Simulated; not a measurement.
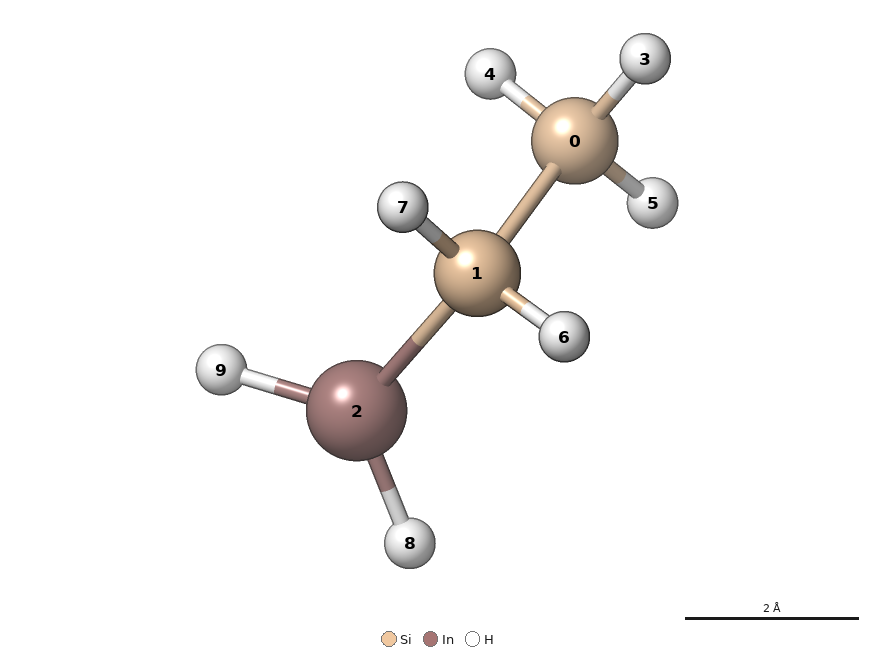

The picture shows the input geometry. Atoms are numbered from 0, in the order of the input.

Input:

```yaml
crystal:
  periodic: [false, false, false]
  atoms:
    - {symbol: Si, position_ang: [-1.450944, 0.732259, -0.821554]}
    - {symbol: Si, position_ang: [0.023051, -0.982688, -0.222448]}
    - {symbol: In, position_ang: [1.884772, -0.062652, 1.293106]}
    - {symbol: H, position_ang: [-2.541053, 0.248652, -1.711493]}
    - {symbol: H, position_ang: [-0.707741, 1.812139, -1.527488]}
    - {symbol: H, position_ang: [-2.065690, 1.320537, 0.400466]}
    - {symbol: H, position_ang: [-0.761329, -2.056895, 0.451787]}
    - {symbol: H, position_ang: [0.588689, -1.557908, -1.477336]}
    - {symbol: H, position_ang: [1.761404, -0.160929, 3.013879]}
    - {symbol: H, position_ang: [3.268842, 0.707495, 0.601081]}
basis:
  gaussian: {orbitals: def2-SVP}
hamiltonian: {xc: {name: PBE}}
correlation: {method: rpa}
md: {timestep: 1 fs, n_steps: 50, ensemble: nve, temperature: 300, initial_velocities: maxwell_boltzmann, seed: 149}
```

It was started with:

```sh
dft run in.yaml --threads 2 --pin off --events-out ev --progress --plain --max-ram 4352MiB
```

Output:

```
Error: forces are implemented only for Hartree–Fock and Kohn–Sham states of molecules, for MP2, coupled cluster and FCI on these and for active spaces without a correction or with SC-NEVPT2: ask for no forces
```

The input was rejected before any iteration.

Cost: the run behind this (10 atoms in its input) lasted 0.05 s of wall time on 2 threads of Arm Neoverse V2. The host was shared, and the program was a development build.
